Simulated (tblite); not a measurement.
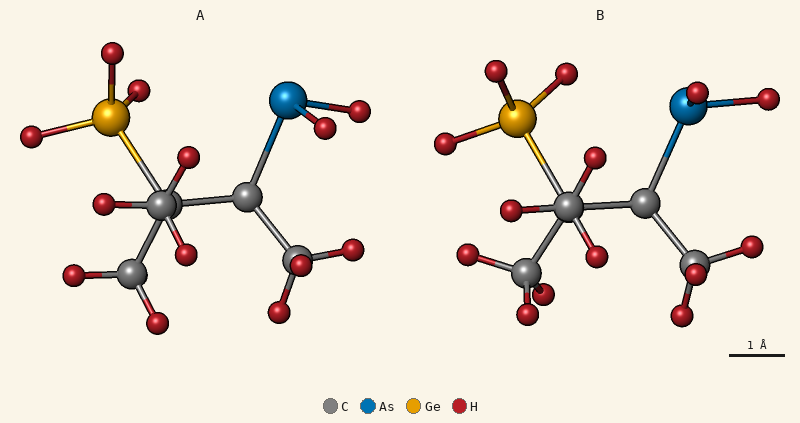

Two geometries of C5H15AsGe, drawn at one scale. One is the start of a relaxation, the other its converged end. A ball-and-stick model, seen face on.

Theory: GFN2-xTB geometry optimisation, gas phase in tblite. 

Question: Which of the two is the end point?

Answer: Structure A is the relaxed one. The energy falls by 141.4 kJ/mol in 107 geometry steps. The atom that moves furthest after the best rigid fit is an H atom (0.82 Å). Largest moves by element: H 0.82 Å, As 0.25 Å, Ge 0.15 Å, C 0.14 Å. Near-neighbour distances that change, for instance: As–Ge 3.157 → 3.334 Å, As–H 1.590 → 1.506 Å, Ge–H 1.571 → 1.504 Å, As–H 1.567 → 1.507 Å. Bond angles that change, for instance: H–As–H 106.1° → 88.4°, C–As–H 111.1° → 93.8°, C–As–H 111.9° → 95.8°. Groups turn about C–C by about 30°, C–Ge by about 25°.

Run time: the GFN2-xTB geometry optimisation behind this (22 atoms in its input) took 0.95 s of wall time on one thread of Arm Neoverse V1, with a peak memory of 0.18 GiB. The host was shared with other jobs, which can slow a run.
